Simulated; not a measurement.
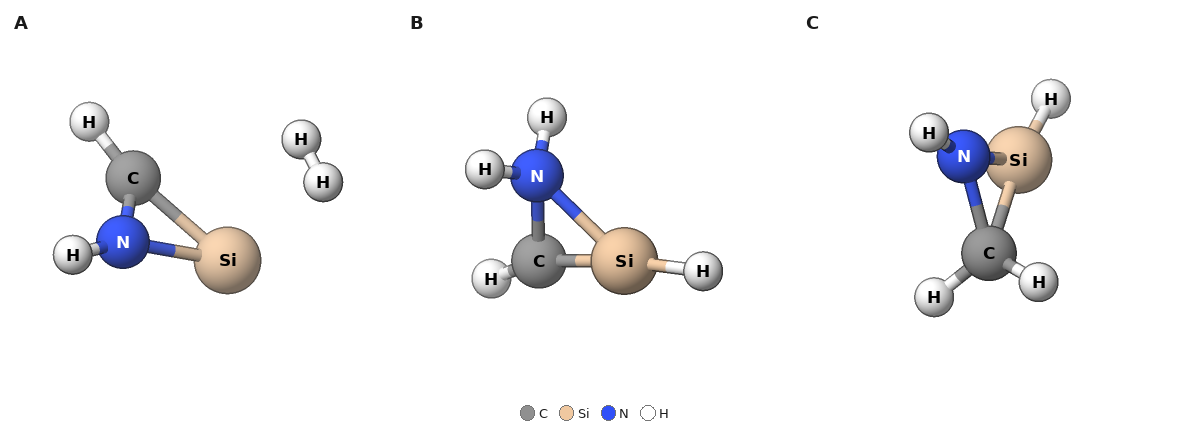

3 stationary structures of one formula. The species has charge +1 and is a spin singlet. Geometries: PBE0-D4/def2-TZVP. Electronic energies: PBE0-D4/def2-TZVP, without zero-point energy. No frequency run is at hand to confirm each as a minimum. Each is one conformer, not always the lowest.

### Rank them by energy, lowest first.

C is lowest (Cs); A lies 7.8 kcal/mol above it (C1), B lies 18.5 kcal/mol above it (Cs).

Timing: 3 timed runs behind this (inputs of 7 atoms) took 18 to 29 s of wall time each, on 2 threads of Arm Neoverse V1. The hosts were shared, and the program was a development build.
